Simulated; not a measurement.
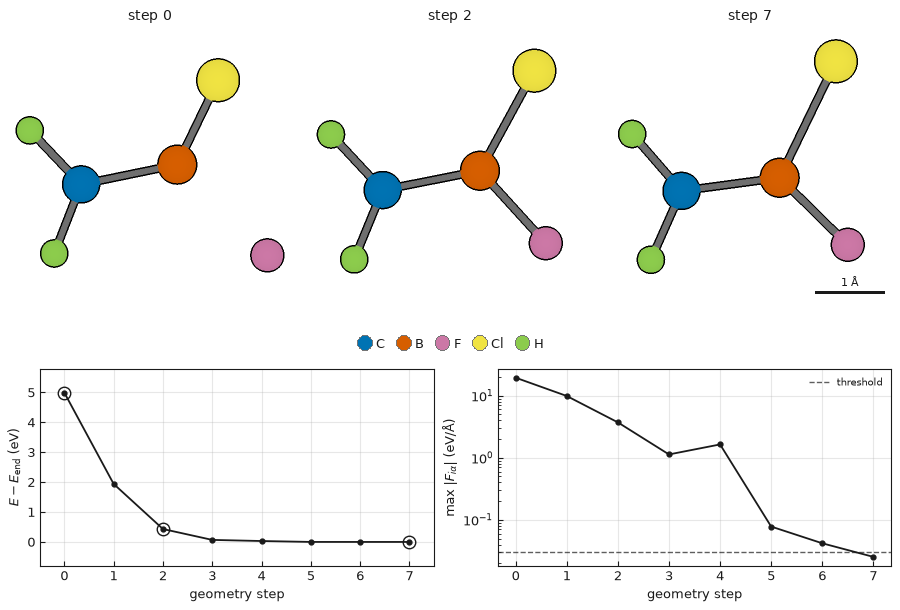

Frames of a relaxation of CH2BClF (charge −1), marked on the history of the run. Style: ball-and-stick. Shown face on.



Level of theory: RKS PBE-D4/def2-SVPD. Settings: force threshold 0.03 eV/Å; at most 250 steps.

Q: What happens along the run?

A: The energy falls by 4.994 eV in 7 geometry steps. The largest force component goes from 20 to 0.025 eV/Å. The largest move after the best rigid fit is that of the Cl atom, 0.38 Å. By element the largest moves are Cl 0.38 Å, F 0.33 Å, B 0.19 Å, H 0.10 Å, C 0.10 Å. Some distances before and after: B–Cl 1.374 → 1.895 Å, B–F 1.869 → 1.397 Å, C–H 1.089 → 1.101 Å, B–C 1.436 → 1.448 Å. New bonds form: B–F (1.87 → 1.40 Å). Among the angles between lasting bonds that change: C–B–Cl 127.5° → 123.5°. From step 0 to 2: the F atom moves most (0.36 Å), energy −4.561 eV. From step 2 to 7: the Cl atom moves most (0.14 Å), energy −0.433 eV.

The run behind this (6 atoms in its input) took 13 s of wall time on 2 threads of Intel Xeon 6975P-C. The command was `dft run in.yaml --threads 2 --pin off --events-out ev --progress --plain --max-ram 4352MiB`. The host was shared, so the time is rough. The program was a development build.
